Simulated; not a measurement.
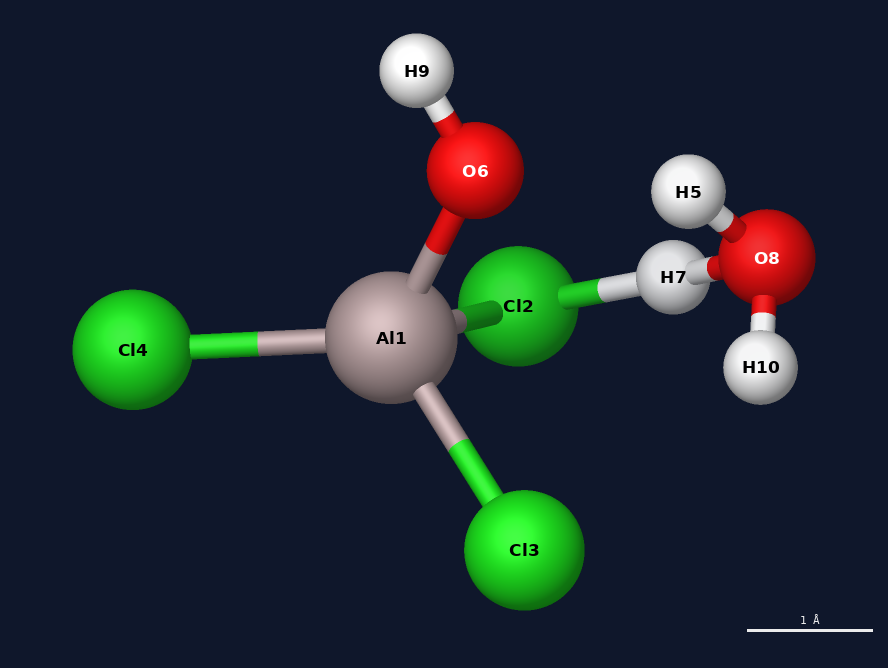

Source: calculation with the program.

Orthographic view with a scale bar. Geometry: start.

Give an XYZ file in the frame of the picture: x to the right, y up, z towards the viewer, origin at the mean of the atomic positions.

```xyz
10
AlCl3H4O2
Al  -1.16  -0.40   0.04
Cl  -0.13  -0.15  -2.01
Cl  -0.08  -2.11   0.77
Cl  -3.24  -0.50  -0.21
H    1.24   0.78   0.43
O   -0.48   0.95   0.84
H    1.12   0.09  -1.10
O    1.87   0.24  -0.12
H   -0.95   1.75   1.06
H    1.82  -0.64   0.30
```

Timing: the PBE0-D4/def2-SVP run behind this (10 atoms in its input) needed 40 s of wall time on 8 threads of Arm Neoverse V2. The host was shared, and the program was a development build.
